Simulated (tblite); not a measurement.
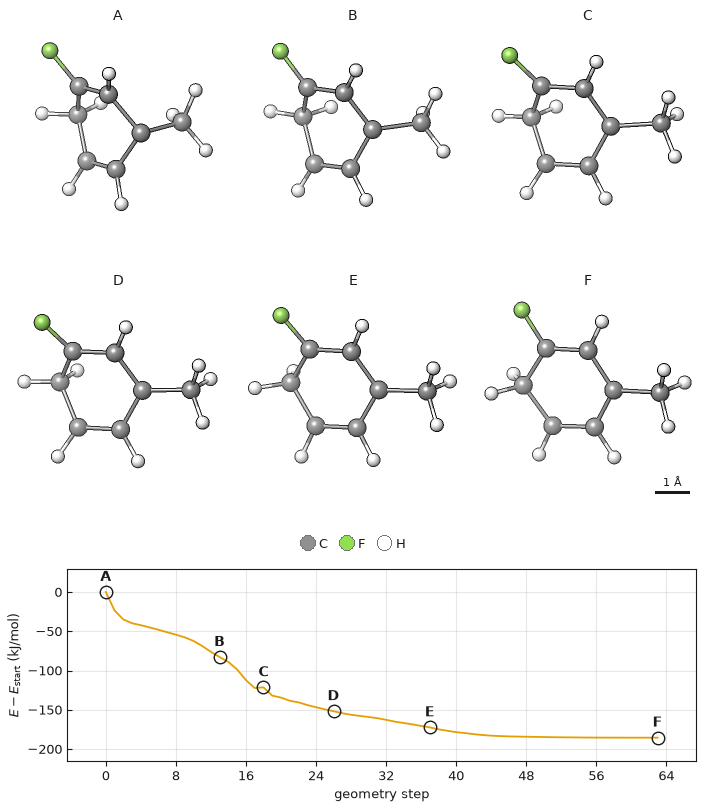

Frames of a relaxation of C7H8F (multiplicity 2), marked on the history of the run. A ball-and-stick model, seen at a tilt.

Theory: GFN2-xTB geometry optimisation, gas phase in tblite 0.8.0. 

### What happens along the run?

The atom that moves furthest after the best rigid fit is an H atom (1.72 Å). By element the largest moves are H 1.72 Å, C 0.80 Å, F 0.26 Å. Among the contacts that change: C–C 1.509 → 1.409 Å, C–C 1.483 → 1.410 Å, C–H 1.126 → 1.093 Å, C–C 1.467 → 1.492 Å. Among the angles between lasting bonds that change: C–C–C 108.2° → 121.1°, C–C–C 105.4° → 118.2°, C–C–C 113.2° → 120.7°. The energy falls by 185.5 kJ/mol in 63 geometry steps. Cost: 0.3 s on 1 thread of Arm Neoverse V2, on a shared host. From step 0 to 13: an H atom moves most (0.48 Å), energy −82.8 kJ/mol. From step 13 to 18: an H atom moves most (0.62 Å), energy −38.6 kJ/mol. From step 18 to 26: an H atom moves most (0.36 Å), energy −30.4 kJ/mol. From step 26 to 37: an H atom moves most (0.57 Å), energy −20.6 kJ/mol. From step 37 to 63: H atoms move most (0.49 Å), energy −13.1 kJ/mol.

```
step  E − E(0), kJ/mol
   0              0.00
   1            -23.47
   2            -34.91
   3            -39.72
   4            -42.24
   5            -45.03
   6            -48.03
   7            -51.18
   8            -54.26
   9            -57.64
  10            -62.24
  13            -82.84
  16           -112.17
  18           -121.40
  21           -138.48
  24           -146.70
  27           -154.33
  30           -159.13
  32           -162.75
  35           -168.53
  38           -174.89
  41           -179.61
  43           -182.12
  46           -183.87
  49           -184.49
  52           -185.03
  55           -185.34
  57           -185.44
  60           -185.49
  63           -185.50
```
